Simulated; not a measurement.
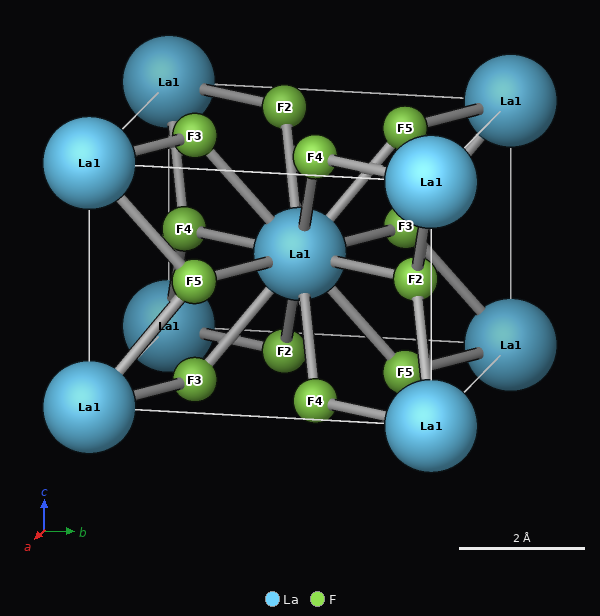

Fig. 1: The structure as given in the input (ball-and-stick view of the cell 2 times as large as that of the calculation, set on its symmetry axes, seen slightly off an axis; atoms are numbered from 1 in the order of the input).

# Run report: LaF4, band-structure calculation

The run: band-structure calculation of LaF4 (5 atoms in the cell). Method and program: DFT PBE, scalar-relativistic, plane waves, PAW, no spin polarisation.

The structure was made by a generator, so it may or may not be a known phase. Figures and captions count atoms from 1; the log counts them from 0 in places.

Input:
```yaml
crystal:
  lattice:
    - [-2.8154079462, 2.8154079462, 2.0158804407]
    - [2.8154079462, -2.8154079462, 2.0158804407]
    - [2.8154079462, 2.8154079462, -2.0158804407]
  atoms:
    - { symbol: La, position: [0.0, 0.0, 0.0] }
    - { symbol: F, position: [0.6107892856, 0.2184841302, 0.8292734158] }
    - { symbol: F, position: [0.7815158698, 0.6107892856, 0.3923051555] }
    - { symbol: F, position: [0.3892107144, 0.7815158698, 0.1707265842] }
    - { symbol: F, position: [0.2184841302, 0.3892107144, 0.6076948445] }
basis:
  ecutwfc: 420
kpoints:
  mp_grid: { grid: [12, 12, 12] }
  band_path:
    path:
      - [[0.0, 0.0, 0.0], [-0.5, 0.5, 0.0], [-0.5, 0.5, 0.5], [0.0, 0.0, 0.0], [-0.37817015, -0.37817015, 0.37817015]]
      - [[-0.62182985, 0.37817015, 0.62182985], [-0.5, 0.5, 0.5]]
      - [[-0.5, 0.5, 0.0], [-0.75, 0.25, 0.25], [-0.5, 0.0, 0.5], [0.0, 0.0, 0.0]]
    npoints: 14
hamiltonian:
  xc: pbe
scf:
  occupations: { method: gaussian, width: 0.1 }
  n_extra_bands: 12
output:
  forces: true
  stress: true
  eigenvalues: true
  populations: true
  dos: { projected: true, de: 0.02, nscf_kmesh: { grid: [15, 15, 15] } }
  bader: true
  write_density: true
  write_potential: true
  elf: true
  volumetric_format: npy
```

Run on 1 thread of Arm Neoverse V2, 256 GiB of memory available, shared host.

Launch command:
```bash
dft run input.yaml --threads 1 --pin off --max-ram 2560MiB --backend cpu --events-out ev --progress --plain --runs-dir out
```

What the program printed:
```
La: projections on atomic orbitals take those of the free atom [Kr 4d10] 4f0 5s2 5p6 5d1 6s2, of charge +0.00 (hamiltonian.pseudopotentials.projection_atoms); the dataset's partial waves leave at most 1.9e-5 of an orbital's norm unspanned inside its sphere
scf.n_extra_bands = 12 over 20 filled bands (N_el = 39.0): the run solves 32 bands
Engine: dft, aarch64-unknown-linux-gnu
Pseudopotentials: kind: paw
Pseudopotential: La, paw, valence charge 11, recommended cutoff 420 eV (normal), La.paw
Pseudopotential: F, paw, valence charge 7, recommended cutoff 420 eV (normal), F.paw
Functional definition: PBE
  parameter kappa = 0.804
  parameter beta = 0.06672455060314922
  exchange = pbe_x(kappa = kappa, mu = beta*pi^2/3)
  correlation = pbe_c(beta = beta)
Crystal: 5 atoms, lattice volume = 63.916 Å³
Basis set: ecut = 420 eV, 1255 PW (Γ), exchange–correlation on 60×60×60 points (8 copies of the dense FFT grid, shifted against one another)
Bands: 32, of which v1, the nominal top of the filled ones, is band 20 counted from 1 (19 counted from 0)
Symmetry: 8 space group operations
Space group: I4/m (ITA 87), of the structure as read, at distance tolerance 4.0e-5 Å
k-points: 242 of 1728
Non-local potential: La, projectors of the file, l = 0: 3, l = 1: 2, l = 2: 2, l = 3: 3
Non-local potential: F, projectors of the file, l = 0: 2, l = 1: 2, l = 2: 1
PAW form: soft (Blöchl's): semilocal exchange-correlation on the pseudo side does not see the compensation charge
PAW one-centre angular grid: La, 590 points (default); XC on 64 Gauss nodes
PAW one-centre angular grid: F, 110 points (default); XC on 64 Gauss nodes
Initial density: superposition of atomic densities (neutral atoms: chi_scale 0, normalization atom), corrected by the library's trained network
Initial wavefunctions: pseudopotential atomic-orbital guess
Functional: x = pbe(κ = 0.804, μ = 0.2195149727645171), c = pbe(β = 0.06672455060314922)
SCF iter   1: F=—  HF=-9487.850566 eV  |F-HF|=—  |Δ(HF+E_count)|=         —  Δρ=6.44e-3  dr2=6.09e-3  ethr=1.77e-3  ⟨swp⟩=5.9  Hψ=28274  notcnv=0
preconditioner: auto → Kerker (q_TF=auto, 2.513 Å⁻¹)  [metal: Δε(μ)=0.000 eV  Ē_g=15.272 eV  σ=0.100 eV  W_gap=0.00  n_scr=16 (ndim 8)  ℏωp=29.0 eV  f_vac=0.002  D(μ)=8.83/eV (n_scr^D=150)]
SCF iter   2: F=—  HF=-9487.850463 eV  |F-HF|=—  |Δ(HF+E_count)|=   1.03e-4  Δρ=3.09e-3  dr2=1.86e-3  ethr=1.56e-5  ⟨swp⟩=2.1  Hψ=15563  notcnv=0  defer=3
SCF iter   3: F=—  HF=-9487.850661 eV  |F-HF|=—  |Δ(HF+E_count)|=   1.98e-4  Δρ=4.20e-4  dr2=1.49e-4  ethr=4.77e-6  ⟨swp⟩=2.5  Hψ=12768  notcnv=0  defer=3
SCF iter   4: F=—  HF=-9487.850694 eV  |F-HF|=—  |Δ(HF+E_count)|=   3.27e-5  Δρ=2.04e-4  dr2=3.61e-5  ethr=3.82e-7  ⟨swp⟩=2.2  Hψ=10229  notcnv=0  defer=3
SCF iter   5: F=—  HF=-9487.850616 eV  |F-HF|=—  |Δ(HF+E_count)|=   7.84e-5  Δρ=6.20e-5  dr2=4.13e-6  ethr=9.24e-8  ⟨swp⟩=2.6  Hψ=11100  notcnv=0  defer=3
SCF iter   6: F=—  HF=-9487.850616 eV  |F-HF|=—  |Δ(HF+E_count)|=   1.59e-7  Δρ=1.88e-5  dr2=1.76e-7  ethr=1.06e-8  ⟨swp⟩=2.1  Hψ=9988  notcnv=0  defer=3
SCF iter   7: F=-9487.850616 eV  HF=-9487.850616 eV  |F-HF|=1.29e-8  |Δ(HF+E_count)|=   1.17e-7  Δρ=5.12e-6  dr2=1.74e-8  ethr=2.56e-10  ⟨swp⟩=11.9  Hψ=46304  notcnv=0
SCF 1 converged in 7 iterations: F = -9487.850616 eV  dr2 = 1.74e-8
  greatest PAW one-centre occupation: 0.974 electrons in one spin orbital (limit 2), on the La atom at site 0 (counted from 0), in its partial waves of l = 0
NSCF: frozen V_eff on 115 k-points
NSCF: frozen V_eff on 456 k-points
SCF converged after 7 iterations
Free energy (F): -9487.850616 eV
Harris-Foulkes:  -9487.850616 eV  (|F-HF|=1.29e-8)
Internal energy: -9487.805746 eV  (E = F + TS)
E sigma→0 (E₀):  -9487.828181 eV
Entropy (-TS):   -0.044870 eV (-8.974 meV/atom)
Fermi energy:    5.167751 eV
--- Per-component energies (eV) ---
  E_band       = -122.343470
  E_kinetic    = 1010.566493
  E_local      = -2307.929530  (includes V_loc(G=0)·N_el)
  E_nonlocal   = 389.931393
  E_hartree    = 832.768200
  E_xc         = -456.819907
  E_vxc        = -554.254845  (∫ρ·V_xc dr)
  E_paw        = -6216.900928  (= ΣΔE_a)
  E_vpaw       = -326.202084  (= ΣTr[D̂ρ^β])
  E_aug_tail   = 0.008131  (compensation charges beyond the density's cutoff)
  E_ewald      = -2739.429597
  E_smearing   = -0.044870  (= −TS)
  E_closure    = 0.000000  (closes the sum)
  Σ components = -9487.850616   (vs F -9487.850616, Δ=0.00e0)
--- Forces (eV/Å), atoms counted from 1 ---
  atom   1  La     0.00000000    -0.00000000    -0.00000000
  atom   2  F     -0.00007886    -0.00022785     0.00000000
  atom   3  F     -0.00022785     0.00007886    -0.00000000
  atom   4  F      0.00007886     0.00022785     0.00000000
  atom   5  F      0.00022785    -0.00007886     0.00000000
  max |Σ_I F_I| component: 3.47e-18 eV/Å
--- Stress (GPa, compression-positive) ---
        0.000865      -0.000002       0.000000
        0.000002       0.000865       0.000000
        0.000000       0.000000       0.012098
  P = ⅓ Tr σ = 0.0046 GPa (0.046 kbar)
--- Band table (eV; the first three rows and the last of 242) ---
  k-point 0: bands = ["-23.7892", "-15.3400", "-14.5066", "-14.5062", "-14.5062", "-7.2817", "-7.2817", "-7.1506", "2.0879", "2.1969", "2.7913", "2.7913", "3.5121", "3.5121", "3.9854", "4.2893", "4.3523", "5.0977", "5.2242", "5.2242", "11.0399", "11.0519", "11.0519", "11.0835", "11.1489", "11.1489", "11.2138", "13.6399", "14.4389", "14.7744", "15.0640", "15.0640"]
  k-point 1: bands = ["-23.7854", "-15.3430", "-14.5899", "-14.5025", "-14.4468", "-7.2866", "-7.2451", "-7.1566", "2.1046", "2.2394", "2.7590", "2.8328", "3.4144", "3.4856", "4.0253", "4.3621", "4.4229", "5.0813", "5.1380", "5.2203", "11.0394", "11.0495", "11.0571", "11.0844", "11.1441", "11.1542", "11.2119", "13.5999", "14.3901", "14.9056", "15.0044", "15.0768"]
  k-point 2: bands = ["-23.7750", "-15.3502", "-14.6963", "-14.4958", "-14.4029", "-7.2997", "-7.1730", "-7.1450", "2.0789", "2.4359", "2.6793", "2.9505", "3.2235", "3.4371", "4.1261", "4.4743", "4.5789", "4.9232", "5.0323", "5.2091", "11.0379", "11.0423", "11.0719", "11.0866", "11.1325", "11.1719", "11.2084", "13.4711", "14.2473", "14.8404", "15.1117", "15.2352"]
  k-point 241: bands = ["-23.6794", "-15.1392", "-15.1392", "-14.7810", "-14.4779", "-7.3332", "-6.8391", "-6.8391", "2.3546", "2.7458", "2.9806", "3.4939", "3.4939", "3.9337", "4.1697", "4.3170", "4.3170", "4.5566", "4.5566", "5.0555", "10.9797", "11.0493", "11.0493", "11.1319", "11.2379", "11.2978", "11.2978", "12.6553", "13.2316", "14.3921", "14.3921", "15.0611"]
--- Löwdin populations: 5 sites ---
  site symbol       q [e]
     0     La      9.6765
     1      F      7.3157
     2      F      7.3157
     3      F      7.3157
     4      F      7.3157
  spilling = 0.001560 (of n_electrons = 39.000000)
--- Bader charges: 5 sites ---
  site symbol  charge [e]  shift [e]
     0     La      2.3733     0.0000
     1      F     -0.5933     0.0000
     2      F     -0.5933     0.0000
     3      F     -0.5933     0.0000
     4      F     -0.5933     0.0000
  estimated error of the sums over rays = 1.5e-4 e
```

File bader_charges.tsv:
```
# site	symbol	x_ang	y_ang	z_ang	partial_charge_e	electrons	volume_ang3	relative_density_drop	shared_charge_e	partial_wave_shift_e
# quadrature_error_electrons = 1.5e-4
0	La	0.0000	0.0000	0.0000	2.37325	54.62675	17.05	-	2.37325	0.00000
1	F	1.2302	3.4392	0.0000	-0.59331	9.59331	11.72	-	-0.59331	0.00000
2	F	0.6238	1.5852	2.0159	-0.59331	9.59331	11.72	-	-0.59331	0.00000
3	F	1.5852	-0.6238	2.0159	-0.59332	9.59332	11.72	-	-0.59332	0.00000
4	F	2.1916	1.2302	0.0000	-0.59331	9.59331	11.72	-	-0.59331	0.00000
```

File populations.tsv:
```
# site	symbol	l	j	q
# orbitals = lowdin
# n_electrons = 39.000000
# spilling = 0.001560
# projection_atom_La: [Kr 4d10] 4f0 5s2 5p6 5d1 6s2
0	La	0_5S	-	1.961685
0	La	0_6S	-	0.300337
0	La	1_5P	-	5.971840
0	La	2_5D	-	1.219665
0	La	3_4F	-	0.223005
1	F	0_2S	-	1.888161
1	F	1_2P	-	5.427491
2	F	0_2S	-	1.888161
2	F	1_2P	-	5.427491
3	F	0_2S	-	1.888161
3	F	1_2P	-	5.427491
4	F	0_2S	-	1.888161
4	F	1_2P	-	5.427491
```

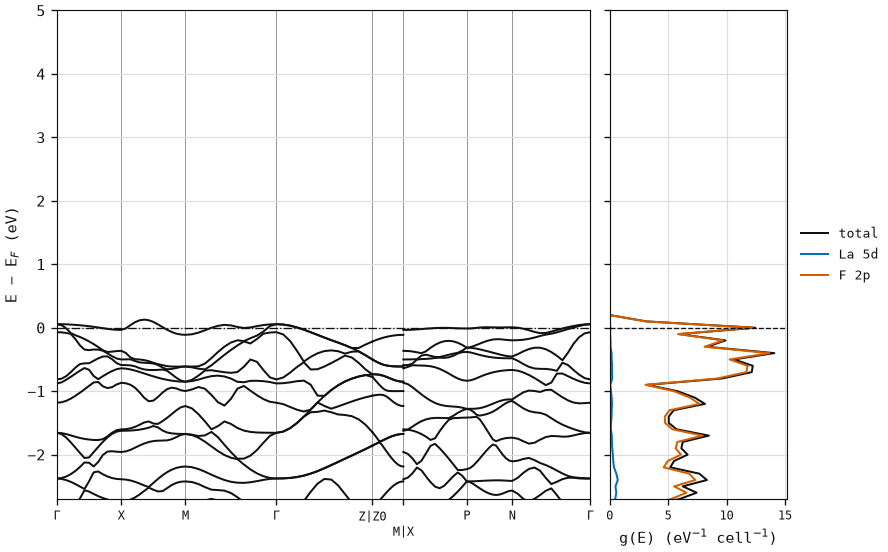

Fig. 2: Band structure along Γ–X–M–Γ–Z|Z0–M|X–P–N–Γ and density of states (projected on Löwdin-orthogonalised atomic shells), with energies from the Fermi level. Bands cross the Fermi level: a metal at this level of theory.

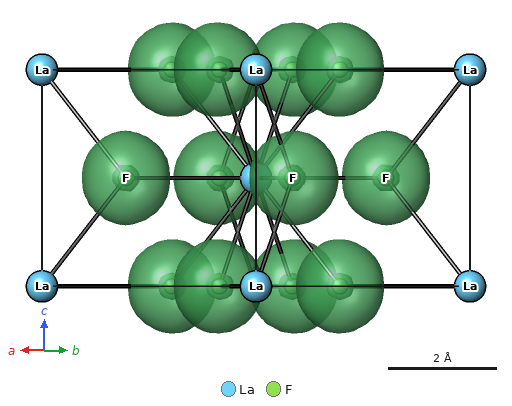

Fig. 3: Isosurface of the ELF at 0.65 (green), seen along [110]. Only the valence region is drawn (cores and ρ < 0.01 e/Å³ removed). Sticks mark near contacts. The outline is the cell set on symmetry axes. Values along the shortest contacts: La–F (2.51 Å): the ELF is about 0.20 at the midpoint (no shared pair; the contact is polar). La–F (2.64 Å): the ELF is about 0.15 at the midpoint; a polar contact without a shared pair, in a metal. The fields are those of the smooth PAW valence density.

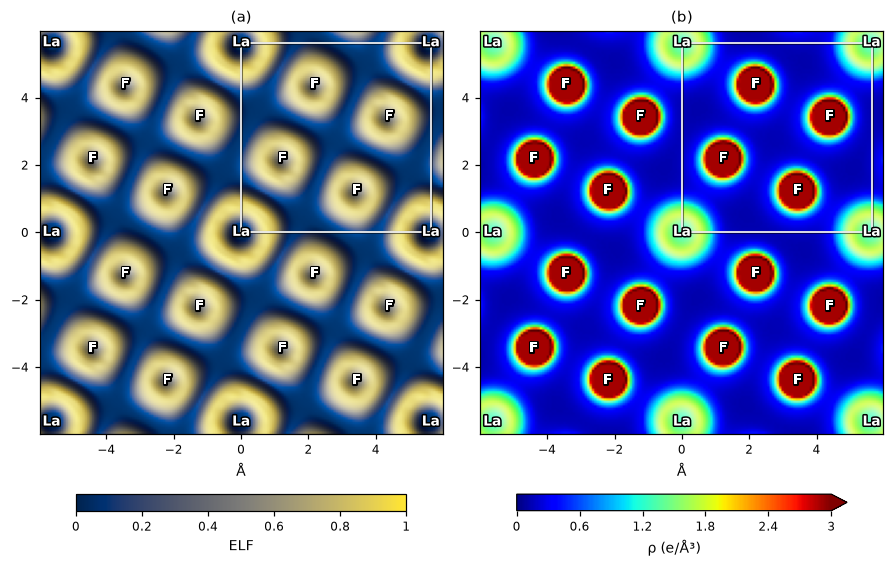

Fig. 4: (a) ELF; (b) valence charge density (pseudo) on the (001) plane of the conventional cell. The section cuts through La and F sites. La–F (2.51 Å): the density is about 0.33 e/Å³ at the midpoint, with its minimum of 0.28 e/Å³ about 1.4 Å from La; the ELF is about 0.20 at the midpoint (no shared pair; the contact is polar). Away from the nuclei the density in this plane falls to 0.03 e/Å³ at its lowest. The strong features right at La lie inside the PAW spheres (semicore, d or f shells) and say nothing about bonding.

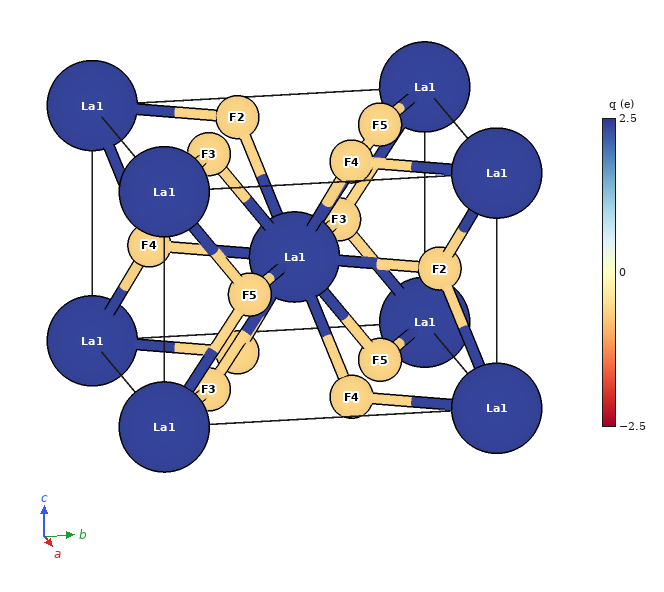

Fig. 5: Bader charges, as the colour of each atom (ball-and-stick view of the cell 2 times as large as that of the calculation, set on its symmetry axes, seen slightly off an axis; atoms are numbered from 1 in the order of the input). By element: La +2.37 and F −0.59 e.

Key numbers:

```csv
quantity,value
outcome,converged
space group (tolerance 0.01 Å),I4/m (87)
electrons treated,39
free energy,−9487.8506 eV
Fermi energy,5.168 eV
gap on the k-point mesh,none (metallic)
pressure,0.00 GPa
largest force (length of the vector),under 0.001 eV/Å
wall time,83 s
peak memory,0.79 GiB
```

Remarks:

The cell holds an odd number of electrons but the run has no spin polarisation, so it comes out as a metal.
